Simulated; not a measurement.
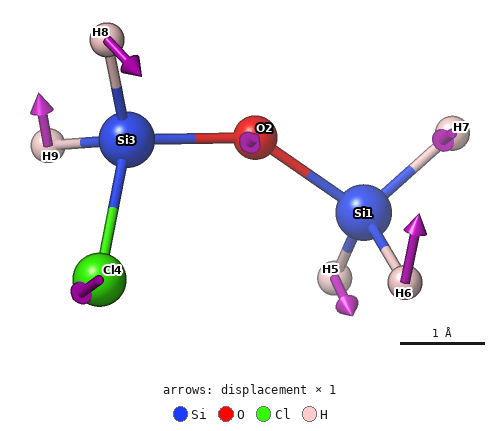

This is a constrained relaxation of Si₂H₅OCl. The starting structure is drawn; purple arrows show the displacements, at their true length. The two geometries are superimposed by the best rigid fit.

The picture is a ball-and-stick view, seen at a tilt.

Method: RKS PBE0-D4/def2-TZVP. (held fixed: the distance between atoms 1 (Si) and 5 (H), counting from 1; force threshold 0.005 eV/Å; at most 200 steps)

### Describe the change and its energy.

After 44 accepted moves (52 points after the start) the energy has fallen by 0.59 kJ/mol. The largest force component goes from 0.11 to 0.004 eV/Å. The line search rejected the trial steps at points 9, 12, 13, 15, 31, 32, 35, 45 of the run, counted from 0. The forces were under the threshold at step 14 (counted from 0), but the run went on from there. The atom that moves furthest after the best rigid fit is H6 (0.89 Å). Largest moves by element: H 0.89 Å, Cl 0.76 Å, O 0.41 Å, Si 0.05 Å. Near-neighbour distances that change, for instance: Si1–H6 1.483 → 1.487 Å. Among other motions, groups turn about O2–Si3 by about 75°. The run took of the order of 4 core-minutes on a shared host.
